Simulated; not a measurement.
**CHClGeNO: geometry relaxation**

The run: geometry relaxation of CHClGeNO, multiplicity 2. Method and program: HF/3-21G, UHF.

The geometry comes from this level: PBE0-D4/def2-TZVP. Figures and captions count atoms from 1; the log counts them from 0 in places.

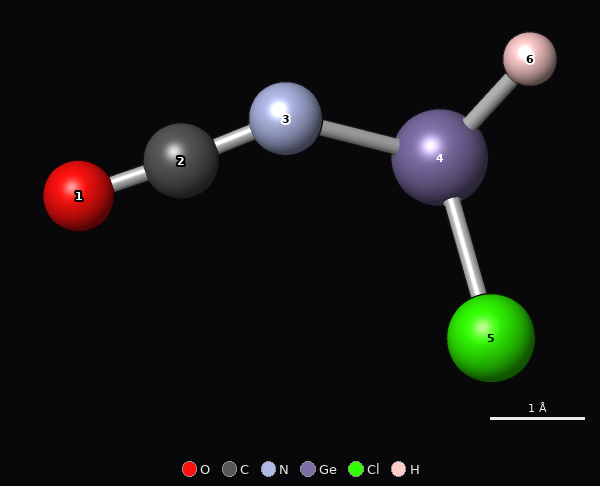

**Figure 1.** The structure as given in the input (ball-and-stick view, seen on its broad side; atoms are numbered from 1 in the order of the input). Sticks mark near contacts. Bond lengths as drawn: Cl–Ge 2.16 Å, C–N 1.21 Å, C–O 1.16 Å, Ge–H 1.55 Å and Ge–N 1.83 Å.

Summary:

| quantity | value |
| --- | --- |
| outcome | converged |
| total energy | −2689.547010 hartree |
| basis functions | 65 |
| largest force | 0.001 eV/Å |
| ⟨S²⟩ | 0.755 |
| SCF solution under orbital rotations | stable |
| HOMO (either spin) | −9.85 eV |
| LUMO (either spin) | −0.35 eV |
| dipole moment | 3.79 D |
| hardware | 1 thread of Arm Neoverse N1, 112 GiB of memory available, shared host |
| wall time | 56 s |
| peak memory | 0.17 GiB |

The input:
```yaml
crystal:
  periodic: [false, false, false]
  atoms:
    - {symbol: O, position_ang: [0.024100, -1.617100, -2.245100]}
    - {symbol: C, position_ang: [-0.242900, -1.020000, -1.284700]}
    - {symbol: "N", position_ang: [-0.575200, -0.454300, -0.273000]}
    - {symbol: Ge, position_ang: [-0.153300, 1.067300, 0.651100]}
    - {symbol: Cl, position_ang: [1.946900, 0.976200, 1.132800]}
    - {symbol: H, position_ang: [-0.957700, 0.983900, 1.972700]}
basis:
  gaussian:
    orbitals: 3-21G.json
magnetization:
  spin_polarized: true
  initial_magnetization: 1
hamiltonian:
  xc: hf
output: {orbitals: {seedname: orbitals}}
relax:
  f_tol: 0.002
```

Launched with:
```bash
dft run in.yaml --threads 1 --pin off --max-ram 3480MiB --events-out events.jsonl --progress --plain --runs-dir runs
```

Output:
```
The last accepted step is kept in runs//last_step.txt (removed where the run ends without a failure and the disk answers)
Functional definition: HF
  name "HF"
  exchange = exact_x
  correlation = 0
779 factors; integrals over basis functions are off by at most 2.4e-4 eV
mean field evaluation 1: about -73182.9544 eV, gradient 2.4e1 eV
mean field evaluation 2: about -73183.1040 eV, gradient 2.4e1 eV
mean field evaluation 4: about -73185.8317 eV, gradient 2.4e0 eV
mean field evaluation 8: about -73185.8903 eV, gradient 1.9e-1 eV
mean field -73185.89140508 eV, -2689.5319019577 hartree, gradient 1.6e-5 eV, S^2 0.755065; 0 other end points of the search recorded, 0 dependent functions left out
the calculation of the forces begins
reference -73185.89140508 eV, -2689.5319019577 hartree; 36, 35 occupied and 29, 30 virtual orbitals, 779 factors
relax step   1: F+E_penalty+E_count = -73185.89140508 eV  Δ(F+E_penalty+E_count) = +0.000e0 eV  max|allowed force component| = 2.147e0 eV/Å  Δτ_max = 0.0000 Å  (54 SCF iters, accepted)
these checks for a lower state are left out or cut short: starts, cluster_reference, orbital_swaps, neighbouring_geometries, increment
779 factors; integrals over basis functions are off by at most 2.4e-4 eV
mean field evaluation 16: about -73185.8418 eV, gradient 1.5e-1 eV
mean field -73186.04916461 eV, -2689.5376995136 hartree, gradient 8.7e-5 eV, S^2 0.755139; 0 other end points of the search recorded, 0 dependent functions left out
[... from here on the field's lines of each further geometry are left out, up to the last ...]
relax step   2: F+E_penalty+E_count = -73186.04916461 eV  Δ(F+E_penalty+E_count) = -1.578e-1 eV  max|allowed force component| = 1.055e0 eV/Å  Δτ_max = 0.0851 Å  (47 SCF iters, accepted)
relax step   3: F+E_penalty+E_count = -73186.12672249 eV  Δ(F+E_penalty+E_count) = -7.756e-2 eV  max|allowed force component| = 6.737e-1 eV/Å  Δτ_max = 0.0756 Å  (45 SCF iters, accepted)
relax step   4: F+E_penalty+E_count = -73186.25756752 eV  Δ(F+E_penalty+E_count) = -1.308e-1 eV  max|allowed force component| = 1.026e0 eV/Å  Δτ_max = 0.1998 Å  (49 SCF iters, accepted)
relax step   5: F+E_penalty+E_count = -73186.25172283 eV  Δ(F+E_penalty+E_count) = +5.845e-3 eV  max|allowed force component| = 2.887e0 eV/Å  Δτ_max = 0.1880 Å  (50 SCF iters, rejected (line search))
relax step   6: F+E_penalty+E_count = -73186.29262508 eV  Δ(F+E_penalty+E_count) = -3.506e-2 eV  max|allowed force component| = 2.173e-1 eV/Å  Δτ_max = 0.0896 Å  (46 SCF iters, accepted)
relax step   7: F+E_penalty+E_count = -73186.30078463 eV  Δ(F+E_penalty+E_count) = -8.160e-3 eV  max|allowed force component| = 2.557e-1 eV/Å  Δτ_max = 0.0622 Å  (45 SCF iters, accepted)
relax step   8: F+E_penalty+E_count = -73186.29984924 eV  Δ(F+E_penalty+E_count) = +9.354e-4 eV  max|allowed force component| = 3.301e-1 eV/Å  Δτ_max = 0.0370 Å  (47 SCF iters, rejected (line search))
relax step   9: F+E_penalty+E_count = -73186.30069405 eV  Δ(F+E_penalty+E_count) = +9.058e-5 eV  max|allowed force component| = 1.051e-1 eV/Å  Δτ_max = 0.0185 Å  (45 SCF iters, rejected (line search))
relax step  10: F+E_penalty+E_count = -73186.30222542 eV  Δ(F+E_penalty+E_count) = -1.441e-3 eV  max|allowed force component| = 2.277e-2 eV/Å  Δτ_max = 0.0090 Å  (49 SCF iters, accepted)
relax step  11: F+E_penalty+E_count = -73186.30250484 eV  Δ(F+E_penalty+E_count) = -2.794e-4 eV  max|allowed force component| = 1.013e-2 eV/Å  Δτ_max = 0.0126 Å  (48 SCF iters, accepted)
relax step  12: F+E_penalty+E_count = -73186.30251548 eV  Δ(F+E_penalty+E_count) = -1.064e-5 eV  max|allowed force component| = 2.359e-3 eV/Å  Δτ_max = 0.0026 Å  (38 SCF iters, accepted)
the calculation of the forces begins
reference -73186.30251609 eV, -2689.5470100088 hartree; 36, 35 occupied and 29, 30 virtual orbitals, 779 factors
relax step  13: F+E_penalty+E_count = -73186.30251609 eV  Δ(F+E_penalty+E_count) = -6.109e-7 eV  max|allowed force component| = 1.024e-3 eV/Å  Δτ_max = 0.0004 Å  (31 SCF iters, accepted)
```

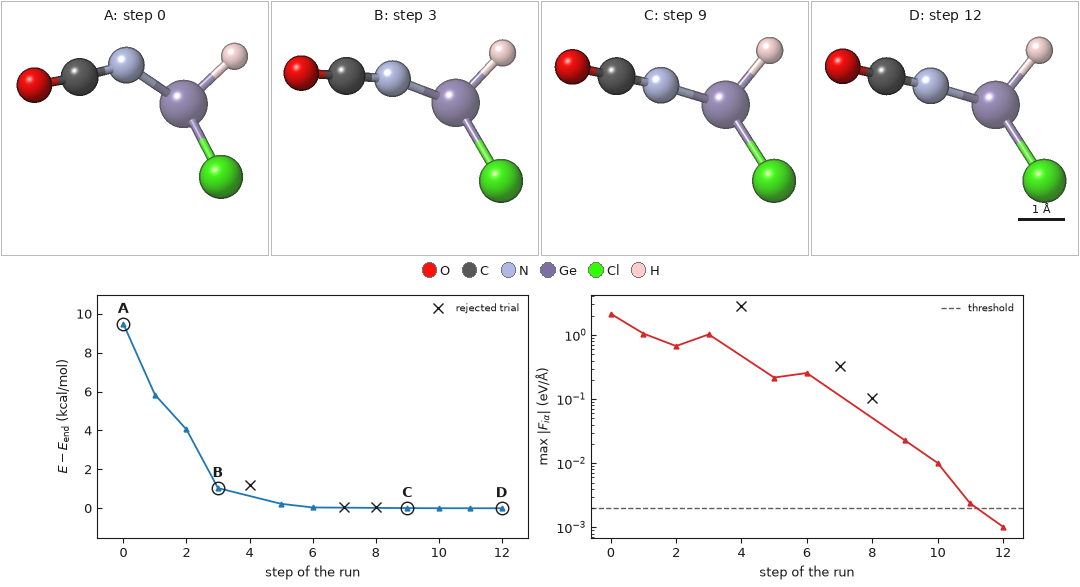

**Figure 2.** Frames of the relaxation (ball-and-stick view, seen at a tilt) above the curves, on which the letters mark them (the first geometry is step 0 here and step 1 in the log).

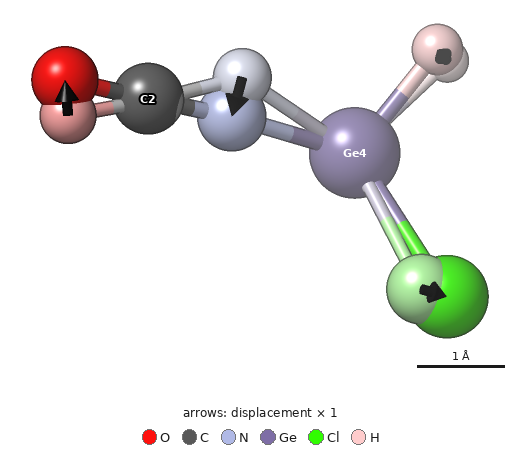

**Figure 3.** Start (faint) and end (solid) with the displacements as black arrows, at true length (ball-and-stick view, seen at a tilt). The two geometries are laid on each other by the best rigid fit. N3 moves most after the best rigid fit: 0.48 Å. By element the largest moves are N 0.48 Å, O 0.42 Å, Cl 0.33 Å, H 0.24 Å, C 0.07 Å, Ge 0.05 Å. Distances before and after: Ge4–Cl5 2.157 → 2.251 Å, N3–Ge4 1.830 → 1.765 Å, C2–N3 1.206 → 1.180 Å, Ge4–H6 1.549 → 1.538 Å. Among the angles that change: C2–N3–Ge4 138.6° → 176.4°, N3–Ge4–H6 105.4° → 110.0°, O1–C2–N3 176.3° → 179.3°. Over 12 geometry steps the energy falls by 9.48 kcal/mol. The largest force component goes from 2.1 to 0.001 eV/Å. The line search rejected the trial steps at points 4, 7, 8 (counted from 0) and went back. (Atoms are counted from 1 in the order of the input.)

```
779 factors; integrals over basis functions are off by at most 2.3e-4 eV
mean field -73186.30251609 eV, -2689.5470100088 hartree, gradient 3.2e-5 eV, S^2 0.754743; 1 other end points of the search recorded, 0 dependent functions left out
the calculation of the forces begins
reference -73186.30251609 eV, -2689.5470100088 hartree; 36, 35 occupied and 29, 30 virtual orbitals, 779 factors
Total energy: -73186.30251609 eV, -2689.5470100088 hartree
Atom 0 at    -0.313814    -1.855920    -2.172866 Å, force    -0.000031     0.000163    -0.000066 eV/Å
Atom 1 at    -0.275124    -1.033602    -1.345640 Å, force    -0.000222     0.000325     0.000442 eV/Å
Atom 2 at    -0.249723    -0.201695    -0.509636 Å, force     0.000368    -0.001024    -0.000703 eV/Å
Atom 3 at    -0.128846     1.090168     0.687589 Å, force     0.000139     0.000456     0.000428 eV/Å
Atom 4 at     2.010248     1.179521     1.384050 Å, force    -0.000240     0.000031    -0.000070 eV/Å
Atom 5 at    -1.000840     0.757527     1.910303 Å, force    -0.000016     0.000051    -0.000033 eV/Å
Dipole moment:    -0.698405     0.359003     0.086628 e Å
```

Trajectory as extended XYZ (Å, eV, eV/Å), 13 frames, from step=1 to step=13:
```
6
Properties=species:S:1:pos:R:3:forces:R:3 step=1 energy=-73185.89141
O     0.0241   -1.6171   -2.2451    0.0659  -0.1083  -0.2087
C    -0.2429   -1.0200   -1.2847   -0.8350   0.1375   1.2997
N    -0.5752   -0.4543   -0.2730    1.2273   0.6935  -1.2032
Ge   -0.1533    1.0673    0.6511   -2.1465  -0.9262  -0.0027
Cl    1.9469    0.9762    1.1328    1.5739   0.0115   0.3232
H    -0.9577    0.9839    1.9727    0.1144   0.1920  -0.2083
6
Properties=species:S:1:pos:R:3:forces:R:3 step=2 energy=-73186.04917
O     0.0079   -1.6582   -2.2539    0.0048   0.0599  -0.0144
C    -0.2499   -1.0254   -1.3104   -0.5793  -0.2643   0.5408
N    -0.5683   -0.4260   -0.3262    1.0553   0.8288  -0.2490
Ge   -0.1742    1.0237    0.6960   -0.7159  -0.4069  -0.3336
Cl    2.0210    1.0140    1.1512    0.1006  -0.0801   0.0934
H    -0.9946    1.0079    1.9970    0.1344  -0.1373  -0.0372
6
Properties=species:S:1:pos:R:3:forces:R:3 step=3 energy=-73186.12672
O    -0.0419   -1.6840   -2.2598   -0.0144   0.2108   0.2219
C    -0.2420   -1.0284   -1.3141   -0.4188  -0.5111   0.1316
N    -0.4969   -0.4029   -0.3349    0.6212   0.6737  -0.3051
Ge   -0.2047    1.0400    0.6898    0.1865  -0.2753  -0.0842
Cl    2.0246    1.0209    1.1748   -0.3620   0.0273  -0.0128
H    -0.9972    0.9903    1.9980   -0.0125  -0.1254   0.0485
6
Properties=species:S:1:pos:R:3:forces:R:3 step=4 energy=-73186.25757
O    -0.1937   -1.7902   -2.2397   -0.0583  -0.2358  -0.1930
C    -0.2734   -1.0511   -1.3454   -0.0906   0.7950   1.0261
N    -0.3618   -0.2921   -0.4320    0.2429  -0.3343  -0.6714
Ge   -0.1629    1.0612    0.6999    0.3276  -0.0432  -0.4115
Cl    2.0214    1.1289    1.3142   -0.2215  -0.0284  -0.0418
H    -0.9877    0.8794    1.9568   -0.2001  -0.1533   0.2915
6
Properties=species:S:1:pos:R:3:forces:R:3 step=5 energy=-73186.25172 accepted=F
O    -0.3307   -1.8524   -2.1691   -0.1322   0.4024   0.6286
C    -0.2929   -1.0324   -1.3257    0.1469  -2.5035  -2.8866
N    -0.2277   -0.2013   -0.5274   -0.0044   1.9721   2.1536
Ge   -0.1175    1.0858    0.6720   -0.0940   0.1221   0.1482
Cl    1.9963    1.1970    1.4102    0.1206  -0.0070  -0.0140
H    -0.9856    0.7393    1.8938   -0.0370   0.0138  -0.0299
6
Properties=species:S:1:pos:R:3:forces:R:3 step=6 energy=-73186.29263
O    -0.2479   -1.8224   -2.2123   -0.0982   0.0787   0.2173
C    -0.2748   -1.0445   -1.3404    0.1144   0.1093  -0.0115
N    -0.2963   -0.2444   -0.4701   -0.0278  -0.1613  -0.1955
Ge   -0.1496    1.0772    0.6928    0.0754   0.0388  -0.0432
Cl    2.0089    1.1444    1.3383   -0.0254   0.0096   0.0131
H    -0.9984    0.8257    1.9456   -0.0385  -0.0751   0.0198
6
Properties=species:S:1:pos:R:3:forces:R:3 step=7 energy=-73186.30078
O    -0.2974   -1.8482   -2.1864   -0.0598   0.1642   0.2557
C    -0.2804   -1.0391   -1.3416    0.1065  -0.0413  -0.1811
N    -0.2620   -0.2122   -0.4991   -0.0305  -0.1023  -0.0749
Ge   -0.1307    1.0891    0.6881    0.0105  -0.0149  -0.0035
Cl    2.0124    1.1750    1.3775   -0.0199  -0.0027  -0.0071
H    -0.9999    0.7713    1.9154   -0.0068  -0.0030   0.0108
6
Properties=species:S:1:pos:R:3:forces:R:3 step=8 energy=-73186.29985 accepted=F
O    -0.3244   -1.8594   -2.1638    0.0754  -0.2311  -0.3301
C    -0.2663   -1.0286   -1.3514   -0.1651   0.0563   0.2441
N    -0.2444   -0.1987   -0.5150    0.0763   0.1645   0.1010
Ge   -0.1299    1.0879    0.6879    0.0134   0.0257  -0.0125
Cl    2.0087    1.1810    1.3859    0.0000  -0.0009   0.0028
H    -1.0018    0.7538    1.9102    0.0000  -0.0144  -0.0053
6
Properties=species:S:1:pos:R:3:forces:R:3 step=9 energy=-73186.30069 accepted=F
O    -0.3052   -1.8547   -2.1711   -0.0042  -0.0033   0.0116
C    -0.2734   -1.0329   -1.3429    0.0062   0.0415   0.0227
N    -0.2538   -0.2002   -0.5071   -0.0301   0.0085  -0.0505
Ge   -0.1377    1.0996    0.6836    0.0664  -0.1051  -0.0430
Cl    1.9996    1.1665    1.3787    0.0574   0.0437   0.0024
H    -0.9877    0.7578    1.9125   -0.0956   0.0147   0.0568
6
Properties=species:S:1:pos:R:3:forces:R:3 step=10 energy=-73186.30223
O    -0.3027   -1.8507   -2.1796   -0.0151  -0.0058   0.0129
C    -0.2756   -1.0354   -1.3450    0.0142  -0.0028  -0.0217
N    -0.2591   -0.2089   -0.5034    0.0105   0.0185   0.0209
Ge   -0.1307    1.0872    0.6891   -0.0057   0.0096  -0.0228
Cl    2.0112    1.1751    1.3772   -0.0015  -0.0049   0.0030
H    -1.0012    0.7687    1.9155   -0.0023  -0.0147   0.0076
6
Properties=species:S:1:pos:R:3:forces:R:3 step=11 energy=-73186.30250
O    -0.3126   -1.8552   -2.1733   -0.0001  -0.0012   0.0002
C    -0.2747   -1.0336   -1.3453   -0.0004   0.0059   0.0054
N    -0.2502   -0.2022   -0.5087   -0.0025  -0.0052  -0.0083
Ge   -0.1297    1.0903    0.6878    0.0094  -0.0018   0.0068
Cl    2.0109    1.1783    1.3823   -0.0101   0.0014  -0.0007
H    -1.0018    0.7585    1.9110    0.0037   0.0009  -0.0034
6
Properties=species:S:1:pos:R:3:forces:R:3 step=12 energy=-73186.30252
O    -0.3138   -1.8561   -2.1728   -0.0001   0.0012   0.0004
C    -0.2752   -1.0336   -1.3457   -0.0003  -0.0004   0.0006
N    -0.2499   -0.2016   -0.5098    0.0013  -0.0020  -0.0013
Ge   -0.1288    1.0901    0.6875   -0.0001   0.0015   0.0024
Cl    2.0103    1.1797    1.3844   -0.0010  -0.0004  -0.0010
H    -1.0006    0.7575    1.9103    0.0001   0.0001  -0.0010
6
Properties=species:S:1:pos:R:3:forces:R:3 step=13 energy=-73186.30252
O    -0.3138   -1.8559   -2.1729    0.0000   0.0002  -0.0001
C    -0.2751   -1.0336   -1.3456   -0.0002   0.0003   0.0004
N    -0.2497   -0.2017   -0.5096    0.0004  -0.0010  -0.0007
Ge   -0.1288    1.0902    0.6876    0.0001   0.0005   0.0004
Cl    2.0102    1.1795    1.3841   -0.0002   0.0000  -0.0001
H    -1.0008    0.7575    1.9103    0.0000   0.0001   0.0000
```

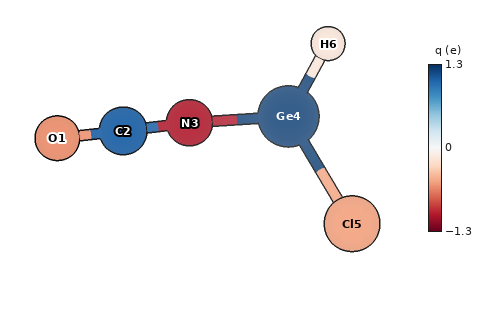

**Figure 4.** Mulliken charges, as the colour of each atom (ball-and-stick view, seen on its broad side; atoms are numbered from 1 in the order of the input). By element: O −0.57, C +1.05, N −1.04, Ge +1.23, Cl −0.52 and H −0.15 e.
